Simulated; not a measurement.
# Li: the cost of one run

Method: DFT PBE, scalar-relativistic, plane waves, PAW.

## Step 1: The structure to begin with

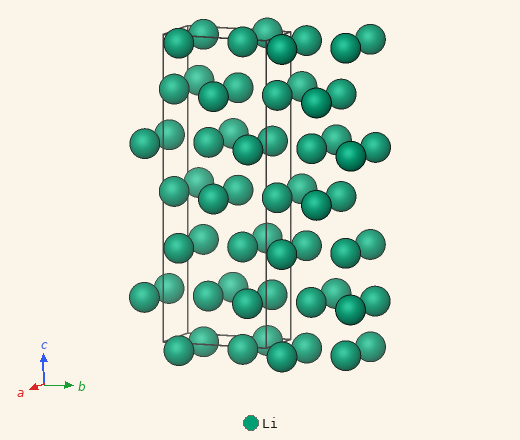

The starting structure, seen slightly off an axis (lithium teal). 2×2×1 cells are drawn. Atoms on the faces are drawn again on the opposite ones. The cell drawn here is the conventional one.

Structure file:

```
CELL_PARAMETERS angstrom
1.54028 -2.65538 0.00537
1.54028 2.65538 0.00537
-0.03609 0.00000 14.81533
ATOMIC_POSITIONS crystal
Li 0.08322 0.41769 0.50020
Li 0.41769 0.08322 0.00020
Li 0.41909 0.08233 0.33314
Li 0.74804 0.75265 0.66666
Li 0.08233 0.41909 0.83314
Li 0.75265 0.74804 0.16666
```

It is the end of an earlier relaxation with the same method, from a generated guess; it needn't be the stable form of this composition. At a tolerance of 0.05 Å it has space group P6_3/mmc (No. 194); it has 20.20 Å³/atom, an uncorrected energy of -0.00 eV/atom over the standard state and, on its mesh, gap none (metal).

## Step 2: Elastic constants, atoms relaxed

input.yaml reads:

```yaml
crystal:
  lattice:
    - [1.5300539269, -2.6484360225, 0.0045397214]
    - [1.5300539269, 2.6484360225, 0.0045397214]
    - [-0.0444751388, 0.0, 15.0069554978]
  atoms:
    - { symbol: Li, position: [0.0836807663, 0.4173245144, 0.499979457] }
    - { symbol: Li, position: [0.4173245144, 0.0836807663, 0.999979457] }
    - { symbol: Li, position: [0.417273342, 0.0837273307, 0.3333573452] }
    - { symbol: Li, position: [0.7500899046, 0.7509220101, 0.6666645581] }
    - { symbol: Li, position: [0.0837273307, 0.417273342, 0.8333573452] }
    - { symbol: Li, position: [0.7509220101, 0.7500899046, 0.1666645581] }
basis:
  ecutwfc: 420
kpoints:
  mp_grid: { grid: [16, 16, 4] }
hamiltonian:
  xc: pbe
scf:
  occupations: { method: fermi_dirac, width: 0.15 }
output:
  forces: true
  stress: true
  eigenvalues: true
elastic:
  mode: relaxed_ion
  amplitude: 0.005
  stencil: two_point
```

Launch:

```bash
$ dft run input.yaml --threads 4 --pin off --max-ram 8192MiB --backend cpu --events-out ev --progress --plain --runs-dir out
```

What time and memory should one allow on 4 threads of Arm Neoverse V1, shared host?

About 11 min, with a peak of 1.3 GiB.
